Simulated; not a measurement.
**Geometry relaxation, with input and output: C₂H₈N₂Si (part 2 of 2)**

The same run, continued: C₂H₈N₂Si; RKS PBE-D4/def2-SVP. The geometry: force-field start.

Geometry of the input (Å):
```
C  -1.3166  0.4292  -0.1277
N  -0.3374  -0.5710  -0.2105
C  0.1041  -0.8683  1.1339
Si 0.7114  -0.8026  -1.6020
N  1.6950  0.4981  -1.4715
H  -0.9309  1.4643  0.1120
H  -1.8707  0.5789  -1.0891
H  -2.0905  0.2484  0.6018
H  0.7455  -1.7678  1.2110
H  0.7477  -0.0500  1.5734
H  -0.7117  -1.0456  1.8531
H  1.1650  1.3695  -1.4025
H  2.1095  0.4821  -0.5670
```

### Trajectory as extended XYZ, continued
```
13
Properties=species:S:1:pos:R:3:forces:R:3 step=5 energy=-13044.62400
C    -1.2561    0.5399   -0.1143   -0.0433  -0.1378   0.0458
N    -0.3547   -0.5940   -0.0292    0.3830   0.0936  -0.4803
C    -0.0228   -1.0357    1.3141   -0.0392  -0.0577   0.0371
Si    1.0050   -0.9929   -1.1648    0.2037   1.0855   0.3483
N     1.6030    0.6485   -1.7802   -0.1923  -0.3717   0.8043
H    -0.8270    1.4981    0.2758    0.0305  -0.0247   0.0135
H    -1.5775    0.7064   -1.1660    0.0889   0.0279   0.0747
H    -2.1891    0.3413    0.4702    0.1235   0.0354  -0.0592
H     0.6523   -1.9220    1.2508   -0.0651  -0.0073   0.0440
H     0.5487   -0.2522    1.8783   -0.1229  -0.0838   0.0581
H    -0.9113   -1.3117    1.9288   -0.0534  -0.0287  -0.0852
H     0.9538    1.4619   -1.7361    0.2202  -0.3147   0.1140
H     2.3961    0.8775   -1.1124   -0.5336  -0.2159  -0.9151
13
Properties=species:S:1:pos:R:3:forces:R:3 step=6 energy=-13044.85203
C    -1.2352    0.5406   -0.1134    0.0209   0.0378  -0.0250
N    -0.3248   -0.5793   -0.0249    0.3811  -0.0783  -0.1746
C    -0.0480   -1.0498    1.3254   -0.0383  -0.0195   0.0593
Si    1.0936   -0.9508   -1.0665    0.0847   0.7671   0.0887
N     1.5433    0.6513   -1.8064    0.2239  -0.2979   0.8752
H    -0.8137    1.4973    0.2880    0.0182   0.0032   0.0256
H    -1.5416    0.7193   -1.1653    0.0606   0.0141   0.0054
H    -2.1697    0.3398    0.4588    0.0183  -0.0216  -0.0032
H     0.6270   -1.9350    1.2732   -0.0582  -0.0160   0.0379
H     0.5012   -0.2784    1.9262   -0.1421  -0.0777   0.0638
H    -0.9599   -1.3346    1.8986   -0.0783  -0.0305  -0.0938
H     0.9040    1.4558   -1.6777    0.1518  -0.1321   0.0550
H     2.4441    0.8889   -1.3012   -0.6426  -0.1485  -0.9144
13
Properties=species:S:1:pos:R:3:forces:R:3 step=7 energy=-13045.04372
C    -1.1699    0.5503   -0.1129   -0.0913  -0.0086   0.0011
N    -0.2936   -0.5924    0.0050    0.4954   0.0594  -0.1382
C    -0.0777   -1.0796    1.3585   -0.1541  -0.0390   0.1592
Si    1.1417   -0.9186   -1.0059    0.1787   0.5687  -0.0590
N     1.4588    0.6597   -1.8332    0.1145  -0.2790   0.7962
H    -0.7445    1.4918    0.3191    0.0090  -0.0149   0.0438
H    -1.4015    0.7420   -1.1811   -0.0345   0.0462   0.0241
H    -2.1387    0.3647    0.4065    0.0300   0.0122  -0.0436
H     0.6313   -1.9388    1.3407   -0.1117  -0.0221  -0.0137
H     0.4033   -0.3039    2.0099   -0.1399  -0.0543   0.0064
H    -1.0206   -1.3998    1.8602   -0.0027  -0.0456  -0.0468
H     0.8202    1.4550   -1.6589    0.1793  -0.1153  -0.0072
H     2.4117    0.9349   -1.4931   -0.4727  -0.1076  -0.7222
13
Properties=species:S:1:pos:R:3:forces:R:3 step=8 energy=-13045.20848
C    -1.1534    0.5501   -0.1114    0.0297   0.0175   0.0283
N    -0.2481   -0.5731    0.0220    0.1387   0.0002   0.0153
C    -0.1010   -1.0903    1.3757   -0.0338   0.0190   0.0257
Si    1.2094   -0.8888   -0.9461    0.0579   0.4826  -0.0722
N     1.4222    0.6571   -1.8203    0.9578  -0.0476   0.6377
H    -0.7484    1.4947    0.3339   -0.0200   0.0061   0.0130
H    -1.3849    0.7484   -1.1786    0.0492   0.0030   0.0022
H    -2.1262    0.3528    0.3945    0.0453  -0.0581  -0.0082
H     0.6020   -1.9523    1.3597   -0.0556  -0.0356   0.0493
H     0.3571   -0.3240    2.0518   -0.1296  -0.0840   0.0808
H    -1.0591   -1.4203    1.8386   -0.0551  -0.0185  -0.0983
H     0.8171    1.4665   -1.6183    0.1094  -0.0289  -0.0153
H     2.4336    0.9444   -1.6866   -1.0939  -0.2558  -0.6583
13
Properties=species:S:1:pos:R:3:forces:R:3 step=9 energy=-13045.36832
C    -1.1379    0.5523   -0.1040    0.0780  -0.0577   0.0039
N    -0.2160   -0.5582    0.0444    0.1120   0.0568   0.0614
C    -0.1206   -1.1012    1.3934   -0.0092  -0.0149  -0.0432
Si    1.2600   -0.8519   -0.8958    0.0534   0.3048  -0.0651
N     1.4132    0.6630   -1.8038    0.7906  -0.0068   0.3733
H    -0.7566    1.5018    0.3480   -0.0133   0.0360   0.0333
H    -1.3557    0.7479   -1.1743    0.0570  -0.0006  -0.0080
H    -2.1120    0.3330    0.3865   -0.0018  -0.0414   0.0088
H     0.5804   -1.9656    1.3881   -0.0632  -0.0053   0.0470
H     0.3056   -0.3506    2.1038   -0.1030  -0.0503   0.0968
H    -1.0976   -1.4391    1.8057   -0.0723  -0.0296  -0.0795
H     0.8382    1.4888   -1.5962    0.0379   0.0312  -0.0410
H     2.4194    0.9451   -1.8809   -0.8661  -0.2221  -0.3878
13
Properties=species:S:1:pos:R:3:forces:R:3 step=11 energy=-13045.63402
C    -1.0329    0.5938   -0.0444   -0.0063  -0.0095   0.0451
N    -0.0559   -0.4587    0.1628   -0.0588  -0.0033   0.2603
C    -0.1680   -1.1378    1.4507   -0.0236   0.0428  -0.1656
Si    1.4253   -0.7235   -0.7584   -0.0079   0.0877   0.0079
N     1.3650    0.6455   -1.8534    0.4518   0.1877   0.0582
H    -0.8028    1.5318    0.5217   -0.0096  -0.0557  -0.0041
H    -1.1122    0.8529   -1.1184    0.0306   0.0268  -0.0515
H    -2.0499    0.2671    0.2702    0.0248  -0.0385   0.0365
H     0.5305   -1.9997    1.4837    0.0216  -0.0085  -0.0151
H     0.1033   -0.4664    2.3022   -0.1149  -0.0300   0.0018
H    -1.1993   -1.5232    1.6311    0.0396   0.0212  -0.0216
H     0.7412    1.4587   -1.7822    0.0589  -0.0542  -0.0124
H     2.2761    0.9248   -2.2508   -0.4062  -0.1665  -0.1397
13
Properties=species:S:1:pos:R:3:forces:R:3 step=12 energy=-13045.69701
C    -1.0139    0.6141   -0.0005   -0.0422   0.0112  -0.0071
N    -0.0171   -0.4174    0.2026    0.0360   0.0500   0.1707
C    -0.1877   -1.1472    1.4512    0.0593   0.0626  -0.0341
Si    1.4937   -0.6433   -0.6819   -0.0703  -0.0121  -0.1240
N     1.3692    0.6272   -1.8858    0.3108   0.1538   0.1122
H    -0.8528    1.5130    0.6458   -0.0126  -0.0487   0.0036
H    -1.0279    0.9522   -1.0552   -0.0135  -0.0033  -0.0342
H    -2.0336    0.2279    0.2286    0.0068   0.0101  -0.0165
H     0.5595   -1.9646    1.5224    0.0104  -0.0080  -0.0279
H    -0.0374   -0.4861    2.3384   -0.0737  -0.0273   0.0397
H    -1.2051   -1.5963    1.5368    0.0296   0.0000  -0.0432
H     0.7523    1.4476   -1.8653   -0.0048  -0.0633  -0.0265
H     2.2212    0.8382   -2.4222   -0.2357  -0.1249  -0.0127
13
Properties=species:S:1:pos:R:3:forces:R:3 step=13 energy=-13045.71271
C    -1.0449    0.6327    0.0572    0.1407   0.2142   0.0773
N     0.0144   -0.3341    0.2627   -0.1117  -0.1700  -0.0599
C    -0.1851   -1.1441    1.4534    0.0263  -0.0286  -0.0120
Si    1.4690   -0.6290   -0.6940   -0.0318   0.0946   0.0338
N     1.4400    0.6607   -1.8762   -0.0739   0.2738  -0.1030
H    -0.9221    1.5196    0.7271   -0.0970   0.0150  -0.0573
H    -1.0673    0.9907   -0.9905    0.0371   0.0357  -0.0495
H    -2.0490    0.2003    0.2787    0.0765  -0.0578  -0.0385
H     0.6196   -1.9031    1.5445    0.0452   0.0330  -0.0008
H    -0.1837   -0.5297    2.3854    0.0156  -0.0083  -0.0027
H    -1.1576   -1.6882    1.4203   -0.0314  -0.0077   0.0051
H     0.8548    1.4972   -2.0298    0.0037  -0.2952   0.2321
H     2.2324    0.6921   -2.5239    0.0008  -0.0986  -0.0245
13
Properties=species:S:1:pos:R:3:forces:R:3 step=14 energy=-13045.73376
C    -1.0108    0.6542    0.0276   -0.0024   0.0203  -0.0951
N     0.0192   -0.3370    0.2555    0.1311  -0.1586   0.0423
C    -0.1815   -1.1425    1.4467   -0.0294   0.0001   0.0700
Si    1.4867   -0.6725   -0.6758   -0.1875   0.2984  -0.1394
N     1.4133    0.6373   -1.8400    0.0499  -0.2256   0.2026
H    -0.9116    1.5529    0.6847    0.0133  -0.0322  -0.0031
H    -1.0063    0.9952   -1.0288    0.0385   0.0255   0.0300
H    -2.0243    0.2299    0.2114    0.0069  -0.0367   0.0324
H     0.6456   -1.8771    1.5460   -0.0089  -0.0033   0.0021
H    -0.1955   -0.5295    2.3787    0.0013   0.0237   0.0088
H    -1.1403   -1.7109    1.4134   -0.0384  -0.0012  -0.0120
H     0.7978    1.4522   -1.8434   -0.1026   0.1009  -0.0030
H     2.1281    0.7130   -2.5612    0.1282  -0.0113  -0.1356
13
Properties=species:S:1:pos:R:3:forces:R:3 step=15 energy=-13045.73405
C    -0.9995    0.6355    0.0328   -0.0188  -0.0173   0.0759
N     0.0278   -0.3611    0.2723   -0.1575   0.3616  -0.2218
C    -0.1899   -1.1431    1.4725    0.0623  -0.0685  -0.0414
Si    1.4687   -0.6362   -0.7040    0.2221  -0.3024   0.1293
N     1.4140    0.6642   -1.8611   -0.0478   0.0446  -0.0062
H    -0.9449    1.4927    0.7467   -0.0047  -0.0154   0.0175
H    -0.9311    1.0463   -0.9946   -0.0154  -0.0326   0.0052
H    -2.0153    0.1883    0.1394   -0.0053   0.0195  -0.0134
H     0.6203   -1.8934    1.5742    0.0131  -0.0474   0.0470
H    -0.1895   -0.5135    2.3941   -0.0021   0.0000  -0.0081
H    -1.1649   -1.6860    1.4404    0.0163   0.0090   0.0116
H     0.7943    1.4782   -1.9057   -0.0124   0.0425  -0.0331
H     2.1304    0.6933   -2.5919   -0.0498   0.0066   0.0376
13
Properties=species:S:1:pos:R:3:forces:R:3 step=16 energy=-13045.74250
C    -1.0036    0.6429    0.0357    0.0233   0.0033   0.0034
N     0.0316   -0.3445    0.2628    0.0021  -0.0089  -0.0122
C    -0.1846   -1.1389    1.4596    0.0065   0.0206  -0.0037
Si    1.4906   -0.6497   -0.6849   -0.0273   0.0739  -0.0405
N     1.4192    0.6516   -1.8522    0.0139  -0.0551   0.0361
H    -0.9524    1.4931    0.7578   -0.0058   0.0018   0.0019
H    -0.9424    1.0584   -0.9897   -0.0082   0.0053  -0.0026
H    -2.0165    0.1894    0.1405   -0.0032  -0.0046  -0.0014
H     0.6212   -1.8937    1.5703    0.0246  -0.0013  -0.0181
H    -0.1879   -0.5120    2.3830   -0.0069  -0.0051   0.0088
H    -1.1592   -1.6798    1.4242   -0.0175  -0.0091   0.0071
H     0.7795    1.4510   -1.9013    0.0017  -0.0060   0.0048
H     2.1250    0.6974   -2.5909   -0.0028  -0.0145   0.0163
13
Properties=species:S:1:pos:R:3:forces:R:3 step=17 energy=-13045.74276
C    -1.0080    0.6471    0.0395   -0.0068  -0.0020  -0.0063
N     0.0288   -0.3390    0.2640   -0.0072   0.0059  -0.0019
C    -0.1836   -1.1383    1.4579   -0.0030  -0.0911   0.0176
Si    1.4887   -0.6444   -0.6809   -0.0070   0.0162  -0.0116
N     1.4228    0.6482   -1.8537    0.0094  -0.0062  -0.0070
H    -0.9605    1.4948    0.7653   -0.0012  -0.0063  -0.0056
H    -0.9487    1.0671   -0.9850    0.0029  -0.0024   0.0157
H    -2.0202    0.1897    0.1421    0.0138   0.0074  -0.0043
H     0.6320   -1.8889    1.5623   -0.0718   0.0645  -0.0084
H    -0.1916   -0.5163    2.3856    0.0004  -0.0147  -0.0182
H    -1.1574   -1.6885    1.4212    0.0832   0.0433   0.0039
H     0.7858    1.4489   -1.9136   -0.0050  -0.0065   0.0067
H     2.1322    0.6849   -2.5899   -0.0077  -0.0082   0.0194
13
Properties=species:S:1:pos:R:3:forces:R:3 step=18 energy=-13045.74323
C    -1.0088    0.6485    0.0410    0.0069  -0.0009   0.0020
N     0.0284   -0.3368    0.2651    0.0044   0.0033  -0.0084
C    -0.1820   -1.1381    1.4582   -0.0104   0.0051   0.0032
Si    1.4872   -0.6437   -0.6807   -0.0007   0.0010   0.0016
N     1.4206    0.6443   -1.8569   -0.0055  -0.0004   0.0075
H    -0.9698    1.4888    0.7755    0.0003  -0.0011   0.0030
H    -0.9398    1.0800   -0.9775   -0.0025  -0.0001   0.0017
H    -2.0209    0.1891    0.1288   -0.0009  -0.0023  -0.0014
H     0.6323   -1.8855    1.5612    0.0041  -0.0007  -0.0013
H    -0.1908   -0.5176    2.3860    0.0012   0.0000  -0.0017
H    -1.1522   -1.6883    1.4214   -0.0014  -0.0019   0.0003
H     0.7820    1.4435   -1.9193    0.0017  -0.0027  -0.0017
H     2.1342    0.6810   -2.5880    0.0029   0.0006  -0.0047
```

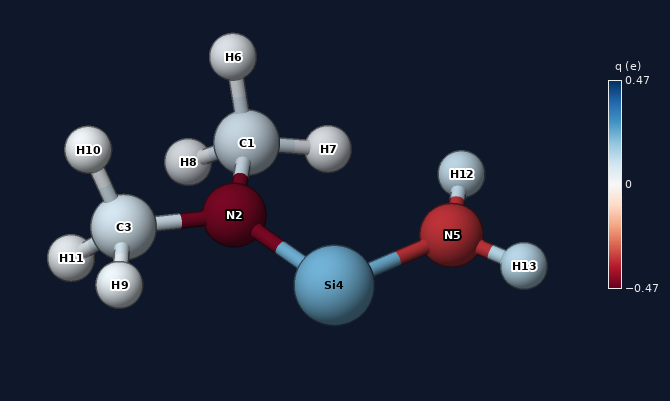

Fig. 1: Mulliken charges, as the colour of each atom (ball-and-stick view, seen at an oblique angle; atoms are numbered from 1 in the order of the input). By element: C +0.08, N −0.44 to −0.34, Si +0.23 and H +0.02 to +0.13 e.

### Key numbers

- outcome: converged
- total energy: −13045.7433 eV
- mean-field energy: −13045.4545 eV
- dispersion energy: −0.2887 eV
- SCF solution under orbital rotations: stable
- largest force (length of the vector) at the end: 0.012 eV/Å
- dipole moment: 2.20 D
- wall time: 27 s (CPU time 97 s)
- peak memory: 0.16 GiB

Hardware used: 4 threads of Arm Neoverse V1. The host was shared with other jobs. The program was a development build.
